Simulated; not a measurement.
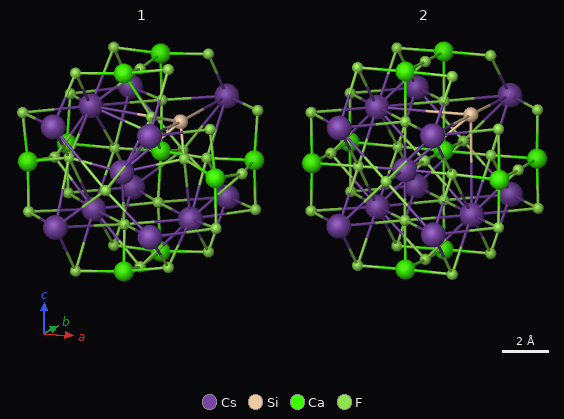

Two geometries of a defect cell of composition Cs8SiCa7F24, drawn at one scale. One is the start of a relaxation, the other its converged end. A ball-and-stick model of the atoms within 5.8 Å of the atom that moves most (axes of the cell of the calculation (origin shifted)), seen slightly off an axis.

Computed with DFT, PBEsol, PAW, plane waves. Settings: plane-wave cutoff 420 eV; k-point mesh 1 × 1 × 1; mesh shifted by (0.25, 0.25, 0.25); no spin polarisation; atoms relaxed in a fixed cell; force threshold 0.03 eV/Å; at most 80 steps.

**Which geometry has the lower energy?**

Structure 1 is the relaxed one. The largest move is that of an F atom, 1.30 Å roughly along [1 0 3]. Largest moves by element: F 1.30 Å, Si 0.51 Å, Cs 0.23 Å, Ca 0.13 Å. The lattice vectors keep their values. Among the contacts that change: F–Si 3.171 → 1.742 Å, Cs–F 3.220 → 4.580 Å, Cs–F 3.244 → 4.580 Å, Cs–F 3.199 → 4.533 Å. Bonds break, among them: Cs–F (3.20 → 4.53 Å), Cs–F (3.22 → 4.58 Å), Cs–F (3.24 → 4.58 Å). Bond angles that change, for instance: Cs–F–Ca 178.3° → 118.1°, Cs–F–Ca 177.6° → 118.7°, Cs–F–Ca 178.6° → 120.5°. After 12 geometry steps the energy has fallen by 10.438 eV per cell of the calculation. Largest force component: 5 eV/Å at the start, 0.025 eV/Å at the end.

The run behind this (40 atoms in its input, 3 SCF iterations) took 60 s on 7 threads of Arm Neoverse V2. The command was `dft run in.yaml --threads 7 --pin off --max-ram 13300MiB --runs-dir r --events-out ev --progress --plain`. The host was shared with other jobs. The program was a development build.
